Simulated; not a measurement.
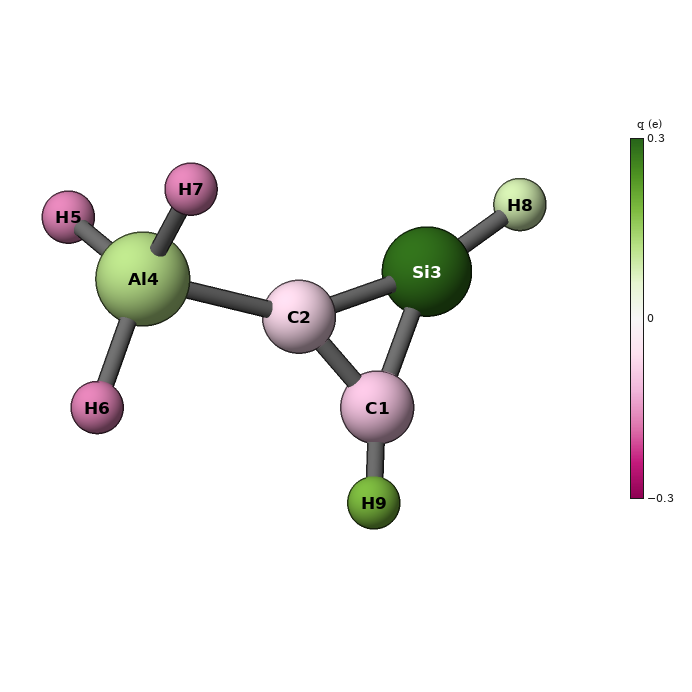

Atoms are coloured by their Mulliken charges. The computed structure is the end point of a PBE0-D4/def2-TZVP optimisation. No frequency run is at hand to confirm it as a minimum. Level of theory: RKS PBE0-D4/def2-TZVP.

List the Mulliken charges.

```json
{"atom": "C1", "value (e)": "−0.10"}
{"atom": "C2", "value (e)": "−0.07"}
{"atom": "Si3", "value (e)": "0.28"}
{"atom": "Al4", "value (e)": "0.12"}
{"atom": "H5", "value (e)": "−0.17"}
{"atom": "H6", "value (e)": "−0.17"}
{"atom": "H7", "value (e)": "−0.17"}
{"atom": "H8", "value (e)": "0.09"}
{"atom": "H9", "value (e)": "0.18"}
```

Mulliken values depend strongly on the basis set and can even reverse the polarity of a bond.

Timing: the PBE0-D4/def2-TZVP run behind this (9 atoms in its input) took 83 s (wall time) on 2 threads of Arm Neoverse V1. The host was shared, and the program was a development build.
